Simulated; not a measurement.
**Run report: Ge6N4H16 (charge +1), single-point calculation**

The run: single-point calculation of Ge6N4H16 (Ge6H12 ring rod), charge +1, multiplicity 2. Method and program: UKS PBE1PBE/cc-pVDZ.

The geometry comes from this level: r2SCAN-D4/def2-SVP.

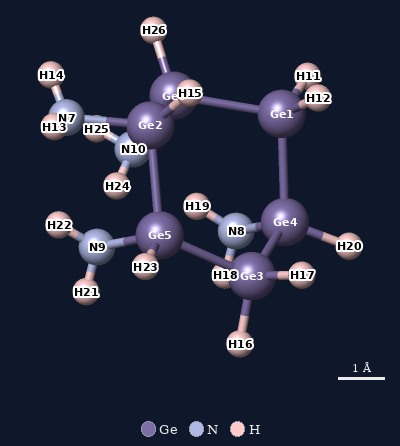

The input geometry (ball-and-stick view, seen at a tilt; atoms are numbered from 1 in the order of the input). Sticks mark near contacts. Bond lengths as drawn: Ge–Ge 2.42 to 2.45 Å, Ge–H 1.54 to 1.56 Å, Ge–N 1.84 to 1.88 Å and H–N 1.02 to 1.03 Å.

**Outcome**

```csv
quantity,value
outcome,refused by the program
hardware,"4 threads of Arm Neoverse V1, 23 GiB of memory available, shared host"
```

**What went wrong**

A setting was made wrong on purpose: method. The program refused the input: “YAML parse error: error: line 34 column 19: hamiltonian.xc: no functional is named "PBE1PBE" …”

**Input file**
```yaml
crystal:
  periodic: [false, false, false]
  atoms:
    - {symbol: Ge, position_ang: [-0.533654, -0.140653, 2.757470]}
    - {symbol: Ge, position_ang: [2.250943, -0.310258, 0.009479]}
    - {symbol: Ge, position_ang: [-0.732840, 2.550588, -0.127937]}
    - {symbol: Ge, position_ang: [-2.060491, 1.185977, 1.421891]}
    - {symbol: Ge, position_ang: [0.995885, 1.306723, -1.292943]}
    - {symbol: Ge, position_ang: [0.494612, -1.595901, 1.100758]}
    - {symbol: N, position_ang: [2.976758, -1.358472, -1.361423]}
    - {symbol: N, position_ang: [-3.170227, -0.065654, 0.647417]}
    - {symbol: N, position_ang: [0.126851, 0.037510, -2.370996]}
    - {symbol: N, position_ang: [-0.824463, -1.944412, -0.176907]}
    - {symbol: H, position_ang: [-1.268667, -0.929668, 3.856628]}
    - {symbol: H, position_ang: [0.530656, 0.746588, 3.434319]}
    - {symbol: H, position_ang: [3.765446, -0.897161, -1.817781]}
    - {symbol: H, position_ang: [3.318363, -2.260454, -1.028294]}
    - {symbol: H, position_ang: [3.302740, 0.280220, 0.985124]}
    - {symbol: H, position_ang: [-1.642748, 3.183299, -1.207982]}
    - {symbol: H, position_ang: [-0.047940, 3.727455, 0.603614]}
    - {symbol: H, position_ang: [-3.746818, 0.304549, -0.108869]}
    - {symbol: H, position_ang: [-2.608579, -0.849673, 0.284203]}
    - {symbol: H, position_ang: [-2.932649, 2.161652, 2.243178]}
    - {symbol: H, position_ang: [-0.410611, 0.443721, -3.137534]}
    - {symbol: H, position_ang: [0.821857, -0.598493, -2.772152]}
    - {symbol: H, position_ang: [1.901762, 2.256270, -2.130588]}
    - {symbol: H, position_ang: [-0.663839, -1.361275, -1.015322]}
    - {symbol: H, position_ang: [-0.807734, -2.921449, -0.471111]}
    - {symbol: H, position_ang: [0.965399, -2.951038, 1.675769]}
basis:
  gaussian: {orbitals: cc-pVDZ, final_grid: {core_spheres: 5, valence_spheres: 4, degree: 11}}
total_charge: 1
magnetization: {spin_polarized: true, initial_magnetization: 1}
hamiltonian: {xc: {name: PBE1PBE}}
scf: {omitted_lower_state_checks: [starts]}
```

Launch command:
```bash
dft run in.yaml --threads 4 --pin off --events-out ev --progress --plain --max-ram 6963MiB
```

**Output**
```
Error: YAML parse error: error: line 34 column 19: hamiltonian.xc: no functional is named "PBE1PBE"; the names, which are not case-sensitive, are SVWN5, SPW92, PBE, PBE0, PBEsol, revPBE, revPBE0, RPBE, rPW86-PBE, HSE06, wPBEh, LC-wPBE, HISS, HF, BLYP, B3LYP, B3LYP5, BHLYP, CAM-B3LYP, r2SCAN, r2SCANh, r2SCAN0, r2SCAN50, B97, wB97, wB97X, wB97X-V, B97M-V, wB97M-V, B2PLYP, B2GP-PLYP, PBE0-DH, PBE-QIDH
  --> <input>:34:19
   |
32 | total_charge: 1
33 | magnetization: {spin_polarized: true, initial_magnetization: 1}
34 | hamiltonian: {xc: {name: PBE1PBE}}
   |                   ^ hamiltonian.xc: no functional is named "PBE1PBE"; the names, which are not case-sensitive, are SVWN5, SPW92, PBE, PBE0, PBEsol, revPBE, revPBE0, RPBE, rPW86-PBE, HSE06, wPBEh, LC-wPBE, HISS, HF, BLYP, B3LYP, B3LYP5, BHLYP, CAM-B3LYP, r2SCAN, r2SCANh, r2SCAN0, r2SCAN50, B97, wB97, wB97X, wB97X-V, B97M-V, wB97M-V, B2PLYP, B2GP-PLYP, PBE0-DH, PBE-QIDH
35 | scf: {omitted_lower_state_checks: [starts]}
   |
```

Run time: the run behind this (26 atoms in its input) lasted 0.05 s of wall time on 4 threads of Arm Neoverse V1. The machine was shared, and the program was a development build.
